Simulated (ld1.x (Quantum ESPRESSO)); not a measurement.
# Pseudopotential generation for mercury: TM, PBE

Aim: build the potential from the settings below, then test how well it stands in for the atom: other configurations, scattering, ghost states and the plane-wave cutoff that it needs.

Method: ld1.x (Quantum ESPRESSO) 7.5, PBE, scalar-relativistic.

## (1) Starting point

Typed settings, in words:

```json
{"element": "mercury (Hg, Z = 80)", "type": "norm-conserving Troullier–Martins (Kleinman–Bylander form)", "frozen core": "[Xe] 4f14", "valence charge": "12", "reference configuration": "5d10 6s2 6p0", "partial waves": "6s (bound): rc 1.70 bohr; 6p (bound, empty): rc 2.40 bohr; 5d (bound): rc 1.70 bohr", "local potential": "the d channel", "core correction": "Bessel-smoothed model core inside 1.00 bohr"}
```

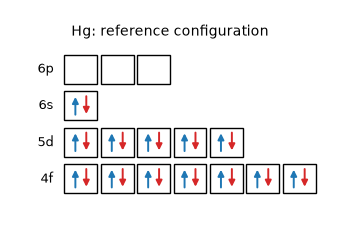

The outer shells as boxes. The arrows follow Hund's rule for the drawing; the calculation itself is spin-unpolarised.

An earlier all-electron run gives the scale for the radii.

All-electron outer shells of the reference configuration (PBE, scalar-relativistic, ld1.x):

```tsv
shell	level (eV)	outermost node (bohr)	outermost maximum (bohr)
4f	-95.89	–	0.37
5p	-66.52	0.51	0.93
5d	-9.86	0.55	1.17
6s	-6.82	1.08	2.21
6p	-1.05	1.28	3.34
```

## (2) The generation run

File Hg.in:

```
 &input
   title='Hg', zed=80., rel=1, dft='PBE', iswitch=3,
   config='[Xe] 4f14 5d10 6s2 6p0',
   nld=3, rlderiv=2.60, eminld=-3.0, emaxld=5.0, deld=0.02
 /
 &inputp
   pseudotype=2, tm=.true., lloc=2,
   nlcc=.true., new_core_ps=.true., rcore=1.00,
   file_pseudopw='Hg.UPF', file_wfcaegen='ae.wfc', file_wfcncgen='nc.wfc', file_beta='beta', file_chi='chi'
 /
3
6S  1  0   2.00   0.00  1.70  1.70  0.0
6P  2  1   0.00   0.00  2.40  2.40  0.0
5D  3  2  10.00   0.00  1.70  1.70  0.0
 &test
   configts(1)='5d10 6s2 6p0'
 /
```

The run is started by

```console
$ ld1.x < Hg.in > Hg.out
```

What the program wrote to Hg.out (without the banner and most projector matrices):

```text
     Program LD1 v.7.5
     --------------------------- All-electron run ----------------------------

     Hg
     scalar relativistic calculation

     atomic number is 80.00
     dft =PBE   lsd =0 sic =0 latt =0  beta=0.20 tr2=1.0E-14
     Exchange-correlation= PBE
                           (   1   4   3   4   0   0   0)
     mesh =1279 r(mesh) =  98.78773 a.u. xmin = -7.00 dx = 0.01250
     1 Ry =  13.60569312 eV, c = 137.03599908

     n l     nl                  e(Ry)          e(Ha)          e(eV)
     1 0     1S 1( 2.00)     -6114.2189     -3057.1094    -83188.1858
     2 0     2S 1( 2.00)     -1083.6157      -541.8078    -14743.3425
     2 1     2P 1( 6.00)      -934.2430      -467.1215    -12711.0234
     3 0     3S 1( 2.00)      -257.1447      -128.5723     -3498.6314
     3 1     3P 1( 6.00)      -213.9981      -106.9990     -2911.5919
     4 0     4S 1( 2.00)       -56.5392       -28.2696      -769.2548
     4 1     4P 1( 6.00)       -42.3970       -21.1985      -576.8407
     3 2     3D 1(10.00)      -168.6586       -84.3293     -2294.7168
     5 0     5S 1( 2.00)        -8.6862        -4.3431      -118.1816
     5 1     5P 1( 6.00)        -4.8888        -2.4444       -66.5152
     4 2     4D 1(10.00)       -25.6322       -12.8161      -348.7442
     4 3     4F 1(14.00)        -7.0476        -3.5238       -95.8877
     5 2     5D 1(10.00)        -0.7247        -0.3624        -9.8601
     6 0     6S 1( 2.00)        -0.5010        -0.2505        -6.8165
     6 1     6P 1( 0.00)        -0.0769        -0.0384        -1.0459

     final scf error:  8.0E-15 reached in  36 iterations

     Etot =  -39245.432733 Ry,  -19622.716367 Ha, -533961.314250 eV

     Ekin =   44069.436886 Ry,   22034.718443 Ha,  599595.234369 eV
     Encl =  -97785.010459 Ry,  -48892.505229 Ha,-1330432.844334 eV
     Eh   =   15210.777881 Ry,    7605.388940 Ha,  206953.176010 eV
     Exc  =    -740.637041 Ry,    -370.318520 Ha,  -10076.880295 eV

     normalization and overlap integrals

     s(1S/1S) =  1.000000  <r> =   0.0166  <r2> =    0.0004  r(max) =   0.0102
     s(2S/2S) =  1.000000  <r> =   0.0699  <r2> =    0.0058  r(max) =   0.0589
     s(2P/2P) =  1.000000  <r> =   0.0633  <r2> =    0.0049  r(max) =   0.0488
     s(3S/3S) =  1.000000  <r> =   0.1806  <r2> =    0.0373  r(max) =   0.1662
     s(3P/3P) =  1.000000  <r> =   0.1821  <r2> =    0.0385  r(max) =   0.1662
     s(4S/4S) =  1.000000  <r> =   0.3992  <r2> =    0.1798  r(max) =   0.3746
     s(4P/4P) =  1.000000  <r> =   0.4254  <r2> =    0.2057  r(max) =   0.3938
     s(3D/3D) =  1.000000  <r> =   0.1650  <r2> =    0.0319  r(max) =   0.1361
     s(5S/5S) =  1.000000  <r> =   0.9014  <r2> =    0.9114  r(max) =   0.8232
     s(5P/5P) =  1.000000  <r> =   1.0396  <r2> =    1.2223  r(max) =   0.9328
     s(4D/4D) =  1.000000  <r> =   0.4489  <r2> =    0.2327  r(max) =   0.4037
     s(4F/4F) =  1.000000  <r> =   0.4825  <r2> =    0.2810  r(max) =   0.3653
     s(5D/5D) =  1.000000  <r> =   1.4992  <r2> =    2.6878  r(max) =   1.1682
     s(6S/6S) =  1.000000  <r> =   2.6974  <r2> =    8.3850  r(max) =   2.2100
     s(6P/6P) =  1.000000  <r> =   4.5917  <r2> =   25.5296  r(max) =   3.3383

     ------------------------ End of All-electron run ------------------------

     --------------------- Generating NC pseudopotential ---------------------

      Generating local pot.: lloc=2, matching radius rcloc =   1.7000

      Computing core charge for nlcc:

       r > 1.01 : true rho core
      Core charge pseudized with two Bessel functions
      Integrated core pseudo-charge :  19.18

      Wfc   6S  rcut= 1.721  Using Troullier-Martins method

      Wfc   6P  rcut= 2.382  Using Troullier-Martins method

     ------------------- End of pseudopotential generation -------------------

     [... the all-electron block is printed once more ...]


     Computing logarithmic derivative in   2.61625
     Computing logarithmic derivative in   2.61625
     Computing the partial wave expansion
     R is outside the sphere for l=    0 j= 0.00
     R is outside the sphere for l=    1 j= 0.00
       no projector for channel:   2

     ---------------------- Testing the pseudopotential ----------------------

     Hg
     scalar relativistic calculation

     atomic number is 80.00   valence charge is 12.00
     dft =PBE   lsd =0 sic =0 latt =0  beta=0.20 tr2=1.0E-14
     mesh =1279 r(mesh) =  98.78773 xmin = -7.00 dx = 0.01250

     n l     nl             e AE (Ry)        e PS (Ry)    De AE-PS (Ry)
     3 2     5D   1(10.00)       -0.72470       -0.72471        0.00001
     1 0     6S   1( 2.00)       -0.50100       -0.50100       -0.00000
     2 1     6P   1( 0.00)       -0.07687       -0.07687       -0.00000

     eps = 4.0E-15  iter = 12

     Etot =  -39245.432733 Ry,  -19622.716367 Ha, -533961.314250 eV
     Etotps =  -129.798626 Ry,     -64.899313 Ha,   -1766.000266 eV

     Ekin =      56.247871 Ry,      28.123935 Ha,     765.291266 eV
     Encl =    -202.489677 Ry,    -101.244839 Ha,   -2755.012409 eV
     Ehrt =      77.933003 Ry,      38.966501 Ha,    1060.332518 eV
     Ecxc =     -63.006821 Ry,     -31.503411 Ha,    -857.251472 eV
     (Ecc =     -45.692156 Ry,     -22.846078 Ha,    -621.673458 eV)
     Epseu=       1.517000 Ry,       0.758500 Ha,      20.639832 eV

     ---------------------- End of pseudopotential test ----------------------
```

Run time: 2.8 s. Hardware: 1 thread of Intel Xeon 6975P-C, shared host. This counts the later configuration tests of the new file too.

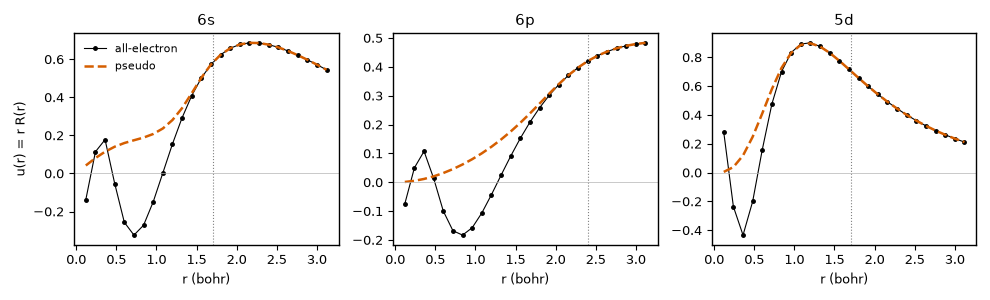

All-electron and pseudo partial waves (6s, 6p, 5d), with the matching radii dotted. The curves join 26 sampled radii, too few to resolve the innermost nodes.

[end of part 1 of 2]
